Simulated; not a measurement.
# Molecular dynamics of AlH3Cl (part 1 of 4)

- system: AlH3Cl, multiplicity 2
- method: UKS B3LYP/def2-SVPD

It belongs to a series of runs on one base structure; here: dynamics from the highest image of the converged band. Figures and captions count atoms from 1; the log counts them from 0 in places.

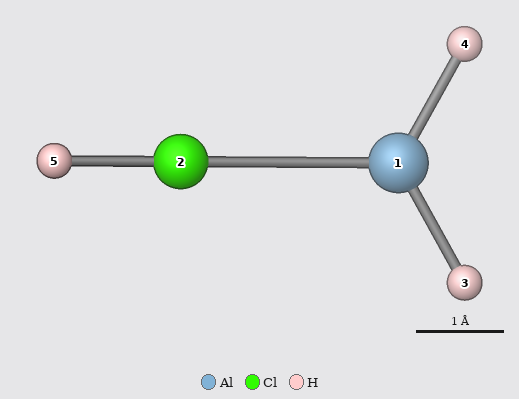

Figure 1. The starting structure (ball-and-stick view, seen on its broad side; atoms are numbered from 1 in the order of the input). Sticks mark near contacts. Bond lengths as drawn: Al–Cl 2.54 Å, Al–H 1.59 Å and Cl–H 1.47 Å.

The input
```yaml
crystal:
  periodic: [false, false, false]
  atoms:
    - { symbol: Al, position_ang: [-2.4e-05, 0.002637, 0.011677] }
    - { symbol: Cl, position_ang: [7.2e-05, 0.003008, 2.553752] }
    - { symbol: H, position_ang: [1.38987, -0.001474, -0.761996] }
    - { symbol: H, position_ang: [-1.390003, -0.00147, -0.761841] }
    - { symbol: H, position_ang: [8.5e-05, -0.002701, 4.028408] }
magnetization:
  spin_polarized: true
  initial_magnetization: 1
basis:
  gaussian: { orbitals: def2-SVPD }
hamiltonian:
  xc: b3lyp
md:
  timestep: 0.5
  n_steps: 200
  ensemble: nve
  temperature: 300.0
  initial_velocities: maxwell_boltzmann
  seed: 4188
```

Machine: 2 threads of Arm Neoverse V1, 24 GiB of memory available, shared host.

Launched with:
```bash
dft run input.yaml --threads 2 --pin off --max-ram 3072MiB --backend cpu --events-out ev --progress --plain --runs-dir out
```

What the program printed
```
Engine: dft, aarch64-unknown-linux-gnu
Functional definition: B3LYP
  parameter a0 = 0.2
  parameter ax = 0.72
  parameter ac = 0.81
  exchange = (1 - a0 - ax)*slater_x + ax*b88_x + a0*exact_x
  correlation = (1 - ac)*vwn_rpa_c + ac*lyp_c
740 factors; integrals over basis functions are off by at most 5.1e-4 eV
mean field evaluation 1: about -19160.8584 eV, gradient 9.8e0 eV
mean field evaluation 2: about -19161.2661 eV, gradient 7.6e0 eV
mean field evaluation 4: about -19161.5940 eV, gradient 4.2e-1 eV
mean field evaluation 8: about -19161.5994 eV, gradient 1.0e-2 eV
mean field evaluation 16: about -19160.6132 eV, gradient 4.6e0 eV
mean field -19161.59941502 eV, -704.1757903034 hartree, gradient 3.9e-5 eV, S^2 0.758181; 2 other end points of the search recorded, 0 dependent functions left out
the calculation of the forces begins
reference -19161.59969047 eV, -704.1758004260 hartree; 17, 16 occupied and 58, 59 virtual orbitals, 740 factors
md step     0: t =     0.00 fs  T =   300.0 K  F+E_penalty+E_count = -19161.59941502 eV  E_kin = 0.116334 eV  conserved = -19161.48308102 eV  (35 SCF iters)
these checks for a lower state are left out or cut short: starts, cluster_reference, orbital_swaps, neighbouring_geometries, increment
740 factors; integrals over basis functions are off by at most 5.2e-4 eV
mean field -19161.59836226 eV, -704.1757516151 hartree, gradient 4.0e-5 eV, S^2 0.758224; 0 other end points of the search recorded, 0 dependent functions left out
the calculation of the forces begins
reference -19161.59863735 eV, -704.1757617247 hartree; 17, 16 occupied and 58, 59 virtual orbitals, 740 factors
md step     1: t =     0.50 fs  T =   297.3 K  F+E_penalty+E_count = -19161.59836226 eV  E_kin = 0.115285 eV  conserved = -19161.48307727 eV  (29 SCF iters)
[... from here on the SCF iterations and repeated set-up lines of each step are left out, up to the last step ...]
md step     2: t =     1.00 fs  T =   290.5 K  F+E_penalty+E_count = -19161.59569798 eV  E_kin = 0.112638 eV  conserved = -19161.48306025 eV  (28 SCF iters)
md step     3: t =     1.50 fs  T =   280.3 K  F+E_penalty+E_count = -19161.59170685 eV  E_kin = 0.108676 eV  conserved = -19161.48303097 eV  (29 SCF iters)
md step     4: t =     2.00 fs  T =   267.9 K  F+E_penalty+E_count = -19161.58686334 eV  E_kin = 0.103870 eV  conserved = -19161.48299300 eV  (28 SCF iters)
md step     5: t =     2.50 fs  T =   254.9 K  F+E_penalty+E_count = -19161.58177744 eV  E_kin = 0.098826 eV  conserved = -19161.48295128 eV  (28 SCF iters)
md step     6: t =     3.00 fs  T =   242.9 K  F+E_penalty+E_count = -19161.57711172 eV  E_kin = 0.094199 eV  conserved = -19161.48291255 eV  (29 SCF iters)
md step     7: t =     3.50 fs  T =   233.6 K  F+E_penalty+E_count = -19161.57347754 eV  E_kin = 0.090594 eV  conserved = -19161.48288345 eV  (29 SCF iters)
md step     8: t =     4.00 fs  T =   228.1 K  F+E_penalty+E_count = -19161.57133257 eV  E_kin = 0.088463 eV  conserved = -19161.48286915 eV  (29 SCF iters)
md step     9: t =     4.50 fs  T =   227.0 K  F+E_penalty+E_count = -19161.57090086 eV  E_kin = 0.088029 eV  conserved = -19161.48287209 eV  (28 SCF iters)
md step    10: t =     5.00 fs  T =   230.1 K  F+E_penalty+E_count = -19161.57213497 eV  E_kin = 0.089244 eV  conserved = -19161.48289141 eV  (29 SCF iters)
md step    11: t =     5.50 fs  T =   236.7 K  F+E_penalty+E_count = -19161.57472940 eV  E_kin = 0.091806 eV  conserved = -19161.48292291 eV  (29 SCF iters)
md step    12: t =     6.00 fs  T =   245.6 K  F+E_penalty+E_count = -19161.57818328 eV  E_kin = 0.095223 eV  conserved = -19161.48296075 eV  (29 SCF iters)
md step    13: t =     6.50 fs  T =   255.0 K  F+E_penalty+E_count = -19161.58189502 eV  E_kin = 0.098897 eV  conserved = -19161.48299784 eV  (30 SCF iters)
md step    14: t =     7.00 fs  T =   263.7 K  F+E_penalty+E_count = -19161.58527028 eV  E_kin = 0.102242 eV  conserved = -19161.48302780 eV  (30 SCF iters)
md step    15: t =     7.50 fs  T =   270.2 K  F+E_penalty+E_count = -19161.58782006 eV  E_kin = 0.104773 eV  conserved = -19161.48304663 eV  (30 SCF iters)
md step    16: t =     8.00 fs  T =   273.8 K  F+E_penalty+E_count = -19161.58923048 eV  E_kin = 0.106179 eV  conserved = -19161.48305177 eV  (31 SCF iters)
md step    17: t =     8.50 fs  T =   274.3 K  F+E_penalty+E_count = -19161.58940093 eV  E_kin = 0.106358 eV  conserved = -19161.48304325 eV  (30 SCF iters)
md step    18: t =     9.00 fs  T =   271.9 K  F+E_penalty+E_count = -19161.58844649 eV  E_kin = 0.105424 eV  conserved = -19161.48302277 eV  (30 SCF iters)
md step    19: t =     9.50 fs  T =   267.4 K  F+E_penalty+E_count = -19161.58667335 eV  E_kin = 0.103680 eV  conserved = -19161.48299318 eV  (30 SCF iters)
md step    20: t =    10.00 fs  T =   261.9 K  F+E_penalty+E_count = -19161.58453539 eV  E_kin = 0.101578 eV  conserved = -19161.48295786 eV  (28 SCF iters)
md step    21: t =    10.50 fs  T =   257.0 K  F+E_penalty+E_count = -19161.58258152 eV  E_kin = 0.099661 eV  conserved = -19161.48292025 eV  (28 SCF iters)
md step    22: t =    11.00 fs  T =   254.1 K  F+E_penalty+E_count = -19161.58140110 eV  E_kin = 0.098518 eV  conserved = -19161.48288353 eV  (28 SCF iters)
md step    23: t =    11.50 fs  T =   254.6 K  F+E_penalty+E_count = -19161.58157309 eV  E_kin = 0.098723 eV  conserved = -19161.48285043 eV  (29 SCF iters)
md step    24: t =    12.00 fs  T =   259.9 K  F+E_penalty+E_count = -19161.58362190 eV  E_kin = 0.100799 eV  conserved = -19161.48282318 eV  (28 SCF iters)
md step    25: t =    12.50 fs  T =   271.2 K  F+E_penalty+E_count = -19161.58798148 eV  E_kin = 0.105178 eV  conserved = -19161.48280346 eV  (27 SCF iters)
md step    26: t =    13.00 fs  T =   289.3 K  F+E_penalty+E_count = -19161.59496797 eV  E_kin = 0.112176 eV  conserved = -19161.48279231 eV  (27 SCF iters)
md step    27: t =    13.50 fs  T =   314.5 K  F+E_penalty+E_count = -19161.60476179 eV  E_kin = 0.121971 eV  conserved = -19161.48279081 eV  (28 SCF iters)
md step    28: t =    14.00 fs  T =   347.1 K  F+E_penalty+E_count = -19161.61739674 eV  E_kin = 0.134598 eV  conserved = -19161.48279892 eV  (28 SCF iters)
md step    29: t =    14.50 fs  T =   386.7 K  F+E_penalty+E_count = -19161.63276018 eV  E_kin = 0.149944 eV  conserved = -19161.48281621 eV  (27 SCF iters)
md step    30: t =    15.00 fs  T =   432.6 K  F+E_penalty+E_count = -19161.65060224 eV  E_kin = 0.167761 eV  conserved = -19161.48284145 eV  (27 SCF iters)
md step    31: t =    15.50 fs  T =   484.0 K  F+E_penalty+E_count = -19161.67055707 eV  E_kin = 0.187684 eV  conserved = -19161.48287289 eV  (28 SCF iters)
md step    32: t =    16.00 fs  T =   539.7 K  F+E_penalty+E_count = -19161.69217593 eV  E_kin = 0.209268 eV  conserved = -19161.48290760 eV  (27 SCF iters)
md step    33: t =    16.50 fs  T =   598.4 K  F+E_penalty+E_count = -19161.71497411 eV  E_kin = 0.232032 eV  conserved = -19161.48294191 eV  (28 SCF iters)
md step    34: t =    17.00 fs  T =   658.9 K  F+E_penalty+E_count = -19161.73848920 eV  E_kin = 0.255518 eV  conserved = -19161.48297155 eV  (27 SCF iters)
md step    35: t =    17.50 fs  T =   720.4 K  F+E_penalty+E_count = -19161.76234689 eV  E_kin = 0.279355 eV  conserved = -19161.48299238 eV  (28 SCF iters)
md step    36: t =    18.00 fs  T =   782.2 K  F+E_penalty+E_count = -19161.78632420 eV  E_kin = 0.303324 eV  conserved = -19161.48300066 eV  (28 SCF iters)
md step    37: t =    18.50 fs  T =   844.3 K  F+E_penalty+E_count = -19161.81040023 eV  E_kin = 0.327405 eV  conserved = -19161.48299510 eV  (28 SCF iters)
md step    38: t =    19.00 fs  T =   907.2 K  F+E_penalty+E_count = -19161.83477526 eV  E_kin = 0.351799 eV  conserved = -19161.48297624 eV  (28 SCF iters)
md step    39: t =    19.50 fs  T =   972.0 K  F+E_penalty+E_count = -19161.85985145 eV  E_kin = 0.376903 eV  conserved = -19161.48294831 eV  (28 SCF iters)
md step    40: t =    20.00 fs  T =  1039.9 K  F+E_penalty+E_count = -19161.88616352 eV  E_kin = 0.403246 eV  conserved = -19161.48291781 eV  (28 SCF iters)
md step    41: t =    20.50 fs  T =  1112.4 K  F+E_penalty+E_count = -19161.91426880 eV  E_kin = 0.431375 eV  conserved = -19161.48289342 eV  (28 SCF iters)
md step    42: t =    21.00 fs  T =  1190.7 K  F+E_penalty+E_count = -19161.94461057 eV  E_kin = 0.461727 eV  conserved = -19161.48288309 eV  (28 SCF iters)
md step    43: t =    21.50 fs  T =  1275.2 K  F+E_penalty+E_count = -19161.97739002 eV  E_kin = 0.494496 eV  conserved = -19161.48289366 eV  (29 SCF iters)
md step    44: t =    22.00 fs  T =  1365.6 K  F+E_penalty+E_count = -19162.01247315 eV  E_kin = 0.529547 eV  conserved = -19161.48292631 eV  (29 SCF iters)
md step    45: t =    22.50 fs  T =  1460.6 K  F+E_penalty+E_count = -19162.04936799 eV  E_kin = 0.566390 eV  conserved = -19161.48297847 eV  (28 SCF iters)
md step    46: t =    23.00 fs  T =  1558.2 K  F+E_penalty+E_count = -19162.08727049 eV  E_kin = 0.604228 eV  conserved = -19161.48304214 eV  (29 SCF iters)
md step    47: t =    23.50 fs  T =  1655.8 K  F+E_penalty+E_count = -19162.12517875 eV  E_kin = 0.642070 eV  conserved = -19161.48310840 eV  (28 SCF iters)
md step    48: t =    24.00 fs  T =  1750.7 K  F+E_penalty+E_count = -19162.16203740 eV  E_kin = 0.678869 eV  conserved = -19161.48316818 eV  (28 SCF iters)
md step    49: t =    24.50 fs  T =  1840.4 K  F+E_penalty+E_count = -19162.19688246 eV  E_kin = 0.713668 eV  conserved = -19161.48321429 eV  (28 SCF iters)
md step    50: t =    25.00 fs  T =  1923.0 K  F+E_penalty+E_count = -19162.22895589 eV  E_kin = 0.745713 eV  conserved = -19161.48324276 eV  (27 SCF iters)
md step    51: t =    25.50 fs  T =  1997.3 K  F+E_penalty+E_count = -19162.25777485 eV  E_kin = 0.774522 eV  conserved = -19161.48325264 eV  (27 SCF iters)
md step    52: t =    26.00 fs  T =  2062.8 K  F+E_penalty+E_count = -19162.28315312 eV  E_kin = 0.799908 eV  conserved = -19161.48324554 eV  (26 SCF iters)
md step    53: t =    26.50 fs  T =  2119.6 K  F+E_penalty+E_count = -19162.30517748 eV  E_kin = 0.821952 eV  conserved = -19161.48322506 eV  (27 SCF iters)
md step    54: t =    27.00 fs  T =  2168.6 K  F+E_penalty+E_count = -19162.32415063 eV  E_kin = 0.840954 eV  conserved = -19161.48319620 eV  (27 SCF iters)
md step    55: t =    27.50 fs  T =  2210.9 K  F+E_penalty+E_count = -19162.34051599 eV  E_kin = 0.857352 eV  conserved = -19161.48316389 eV  (26 SCF iters)
md step    56: t =    28.00 fs  T =  2247.8 K  F+E_penalty+E_count = -19162.35478037 eV  E_kin = 0.871648 eV  conserved = -19161.48313238 eV  (26 SCF iters)
md step    57: t =    28.50 fs  T =  2280.5 K  F+E_penalty+E_count = -19162.36744323 eV  E_kin = 0.884338 eV  conserved = -19161.48310566 eV  (27 SCF iters)
md step    58: t =    29.00 fs  T =  2310.2 K  F+E_penalty+E_count = -19162.37893420 eV  E_kin = 0.895848 eV  conserved = -19161.48308668 eV  (27 SCF iters)
md step    59: t =    29.50 fs  T =  2337.6 K  F+E_penalty+E_count = -19162.38956304 eV  E_kin = 0.906485 eV  conserved = -19161.48307788 eV  (26 SCF iters)
md step    60: t =    30.00 fs  T =  2363.2 K  F+E_penalty+E_count = -19162.39948193 eV  E_kin = 0.916401 eV  conserved = -19161.48308052 eV  (26 SCF iters)
md step    61: t =    30.50 fs  T =  2386.8 K  F+E_penalty+E_count = -19162.40866501 eV  E_kin = 0.925571 eV  conserved = -19161.48309444 eV  (27 SCF iters)
md step    62: t =    31.00 fs  T =  2408.0 K  F+E_penalty+E_count = -19162.41690631 eV  E_kin = 0.933787 eV  conserved = -19161.48311944 eV  (26 SCF iters)
md step    63: t =    31.50 fs  T =  2425.8 K  F+E_penalty+E_count = -19162.42382752 eV  E_kin = 0.940673 eV  conserved = -19161.48315414 eV  (25 SCF iters)
md step    64: t =    32.00 fs  T =  2438.8 K  F+E_penalty+E_count = -19162.42890084 eV  E_kin = 0.945705 eV  conserved = -19161.48319623 eV  (26 SCF iters)
md step    65: t =    32.50 fs  T =  2445.3 K  F+E_penalty+E_count = -19162.43148783 eV  E_kin = 0.948246 eV  conserved = -19161.48324221 eV  (26 SCF iters)
md step    66: t =    33.00 fs  T =  2443.7 K  F+E_penalty+E_count = -19162.43089751 eV  E_kin = 0.947611 eV  conserved = -19161.48328692 eV  (27 SCF iters)
md step    67: t =    33.50 fs  T =  2432.1 K  F+E_penalty+E_count = -19162.42646347 eV  E_kin = 0.943138 eV  conserved = -19161.48332547 eV  (26 SCF iters)
md step    68: t =    34.00 fs  T =  2409.3 K  F+E_penalty+E_count = -19162.41762509 eV  E_kin = 0.934272 eV  conserved = -19161.48335268 eV  (25 SCF iters)
md step    69: t =    34.50 fs  T =  2374.1 K  F+E_penalty+E_count = -19162.40400884 eV  E_kin = 0.920645 eV  conserved = -19161.48336383 eV  (26 SCF iters)
md step    70: t =    35.00 fs  T =  2326.4 K  F+E_penalty+E_count = -19162.38550190 eV  E_kin = 0.902146 eV  conserved = -19161.48335555 eV  (27 SCF iters)
md step    71: t =    35.50 fs  T =  2266.7 K  F+E_penalty+E_count = -19162.36230614 eV  E_kin = 0.878981 eV  conserved = -19161.48332557 eV  (26 SCF iters)
md step    72: t =    36.00 fs  T =  2196.3 K  F+E_penalty+E_count = -19162.33496225 eV  E_kin = 0.851687 eV  conserved = -19161.48327530 eV  (26 SCF iters)
md step    73: t =    36.50 fs  T =  2117.5 K  F+E_penalty+E_count = -19162.30432205 eV  E_kin = 0.821112 eV  conserved = -19161.48321035 eV  (27 SCF iters)
md step    74: t =    37.00 fs  T =  2032.9 K  F+E_penalty+E_count = -19162.27146091 eV  E_kin = 0.788322 eV  conserved = -19161.48313917 eV  (27 SCF iters)
md step    75: t =    37.50 fs  T =  1945.6 K  F+E_penalty+E_count = -19162.23754442 eV  E_kin = 0.754472 eV  conserved = -19161.48307222 eV  (27 SCF iters)
md step    76: t =    38.00 fs  T =  1858.4 K  F+E_penalty+E_count = -19162.20366988 eV  E_kin = 0.720652 eV  conserved = -19161.48301792 eV  (29 SCF iters)
md step    77: t =    38.50 fs  T =  1773.5 K  F+E_penalty+E_count = -19162.17072514 eV  E_kin = 0.687742 eV  conserved = -19161.48298353 eV  (29 SCF iters)
md step    78: t =    39.00 fs  T =  1692.5 K  F+E_penalty+E_count = -19162.13928994 eV  E_kin = 0.656320 eV  conserved = -19161.48296972 eV  (28 SCF iters)
md step    79: t =    39.50 fs  T =  1616.0 K  F+E_penalty+E_count = -19162.10961567 eV  E_kin = 0.626642 eV  conserved = -19161.48297395 eV  (29 SCF iters)
md step    80: t =    40.00 fs  T =  1543.9 K  F+E_penalty+E_count = -19162.08166998 eV  E_kin = 0.598681 eV  conserved = -19161.48298872 eV  (25 SCF iters)
md step    81: t =    40.50 fs  T =  1475.7 K  F+E_penalty+E_count = -19162.05524299 eV  E_kin = 0.572237 eV  conserved = -19161.48300582 eV  (27 SCF iters)
md step    82: t =    41.00 fs  T =  1410.8 K  F+E_penalty+E_count = -19162.03007859 eV  E_kin = 0.547062 eV  conserved = -19161.48301709 eV  (26 SCF iters)
md step    83: t =    41.50 fs  T =  1348.7 K  F+E_penalty+E_count = -19162.00600226 eV  E_kin = 0.522986 eV  conserved = -19161.48301643 eV  (26 SCF iters)
md step    84: t =    42.00 fs  T =  1289.4 K  F+E_penalty+E_count = -19161.98301647 eV  E_kin = 0.500015 eV  conserved = -19161.48300124 eV  (26 SCF iters)
md step    85: t =    42.50 fs  T =  1233.6 K  F+E_penalty+E_count = -19161.96134799 eV  E_kin = 0.478376 eV  conserved = -19161.48297185 eV  (27 SCF iters)
md step    86: t =    43.00 fs  T =  1182.4 K  F+E_penalty+E_count = -19161.94144797 eV  E_kin = 0.458517 eV  conserved = -19161.48293079 eV  (26 SCF iters)
md step    87: t =    43.50 fs  T =  1137.4 K  F+E_penalty+E_count = -19161.92395124 eV  E_kin = 0.441069 eV  conserved = -19161.48288273 eV  (26 SCF iters)
md step    88: t =    44.00 fs  T =  1100.6 K  F+E_penalty+E_count = -19161.90960482 eV  E_kin = 0.426772 eV  conserved = -19161.48283316 eV  (23 SCF iters)
md step    89: t =    44.50 fs  T =  1073.8 K  F+E_penalty+E_count = -19161.89918339 eV  E_kin = 0.416396 eV  conserved = -19161.48278741 eV  (23 SCF iters)
md step    90: t =    45.00 fs  T =  1059.0 K  F+E_penalty+E_count = -19161.89340516 eV  E_kin = 0.410655 eV  conserved = -19161.48275020 eV  (22 SCF iters)
md step    91: t =    45.50 fs  T =  1057.6 K  F+E_penalty+E_count = -19161.89285705 eV  E_kin = 0.410132 eV  conserved = -19161.48272520 eV  (23 SCF iters)
md step    92: t =    46.00 fs  T =  1070.8 K  F+E_penalty+E_count = -19161.89793504 eV  E_kin = 0.415220 eV  conserved = -19161.48271493 eV  (23 SCF iters)
md step    93: t =    46.50 fs  T =  1098.8 K  F+E_penalty+E_count = -19161.90880253 eV  E_kin = 0.426082 eV  conserved = -19161.48272067 eV  (23 SCF iters)
md step    94: t =    47.00 fs  T =  1141.4 K  F+E_penalty+E_count = -19161.92536767 eV  E_kin = 0.442625 eV  conserved = -19161.48274270 eV  (23 SCF iters)
md step    95: t =    47.50 fs  T =  1197.8 K  F+E_penalty+E_count = -19161.94727803 eV  E_kin = 0.464498 eV  conserved = -19161.48278016 eV  (23 SCF iters)
md step    96: t =    48.00 fs  T =  1266.4 K  F+E_penalty+E_count = -19161.97393299 eV  E_kin = 0.491102 eV  conserved = -19161.48283122 eV  (23 SCF iters)
md step    97: t =    48.50 fs  T =  1345.1 K  F+E_penalty+E_count = -19162.00451212 eV  E_kin = 0.521619 eV  conserved = -19161.48289318 eV  (23 SCF iters)
md step    98: t =    49.00 fs  T =  1431.4 K  F+E_penalty+E_count = -19162.03801820 eV  E_kin = 0.555056 eV  conserved = -19161.48296267 eV  (23 SCF iters)
md step    99: t =    49.50 fs  T =  1522.3 K  F+E_penalty+E_count = -19162.07333361 eV  E_kin = 0.590298 eV  conserved = -19161.48303533 eV  (23 SCF iters)
md step   100: t =    50.00 fs  T =  1614.8 K  F+E_penalty+E_count = -19162.10929025 eV  E_kin = 0.626184 eV  conserved = -19161.48310618 eV  (27 SCF iters)
md step   101: t =    50.50 fs  T =  1706.1 K  F+E_penalty+E_count = -19162.14474998 eV  E_kin = 0.661580 eV  conserved = -19161.48316994 eV  (26 SCF iters)
md step   102: t =    51.00 fs  T =  1793.5 K  F+E_penalty+E_count = -19162.17869028 eV  E_kin = 0.695469 eV  conserved = -19161.48322101 eV  (25 SCF iters)
md step   103: t =    51.50 fs  T =  1874.9 K  F+E_penalty+E_count = -19162.21028960 eV  E_kin = 0.727035 eV  conserved = -19161.48325474 eV  (25 SCF iters)
md step   104: t =    52.00 fs  T =  1948.9 K  F+E_penalty+E_count = -19162.23899930 eV  E_kin = 0.755731 eV  conserved = -19161.48326806 eV  (27 SCF iters)
md step   105: t =    52.50 fs  T =  2014.9 K  F+E_penalty+E_count = -19162.26458998 eV  E_kin = 0.781329 eV  conserved = -19161.48326071 eV  (25 SCF iters)
md step   106: t =    53.00 fs  T =  2073.1 K  F+E_penalty+E_count = -19162.28715678 eV  E_kin = 0.803922 eV  conserved = -19161.48323487 eV  (27 SCF iters)
md step   107: t =    53.50 fs  T =  2124.6 K  F+E_penalty+E_count = -19162.30707830 eV  E_kin = 0.823882 eV  conserved = -19161.48319661 eV  (27 SCF iters)
```

Time and hardware: the B3LYP/def2-SVPD dynamics run behind this (5 atoms in its input) took 5.2 min of wall time on 2 threads of Arm Neoverse V1. The machine was shared, and the program was a development build.
